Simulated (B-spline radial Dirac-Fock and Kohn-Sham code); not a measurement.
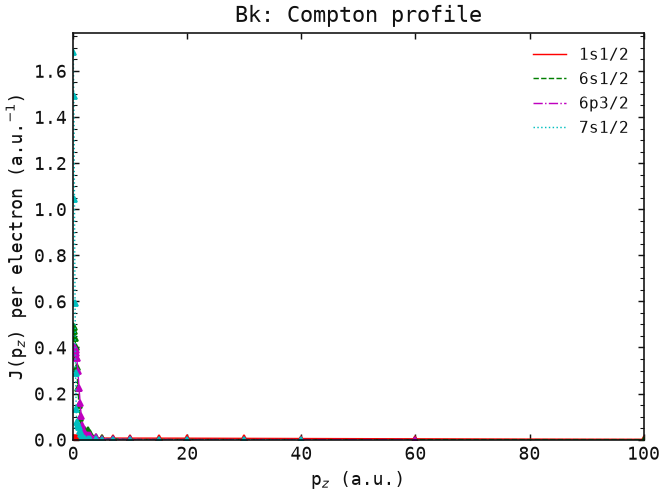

**Figure.** Compton profiles of the subshells 1s1/2, 6s1/2, 6p3/2 and 7s1/2, per electron. Species: neutral Bk ([Rn] 5f7 6d2 7s2), which is not the ground configuration. Level of theory: the impulse approximation on Dirac–Fock orbitals (average of configuration); calculated with a B-spline radial code. Open shells are averaged over j.

Describe what the figure shows.

1s1/2: J(0) = 0.00682, half width 59 a.u., ⟨p⟩ = 124 a.u.; 6s1/2: J(0) = 0.495, half width 0.75 a.u., ⟨p⟩ = 2.55 a.u.; 6p3/2: J(0) = 0.401, half width 1.1 a.u., ⟨p⟩ = 2.14 a.u.; 7s1/2: J(0) = 1.68, half width 0.25 a.u., ⟨p⟩ = 0.663 a.u. Of these the tallest at pz = 0 is 7s1/2.
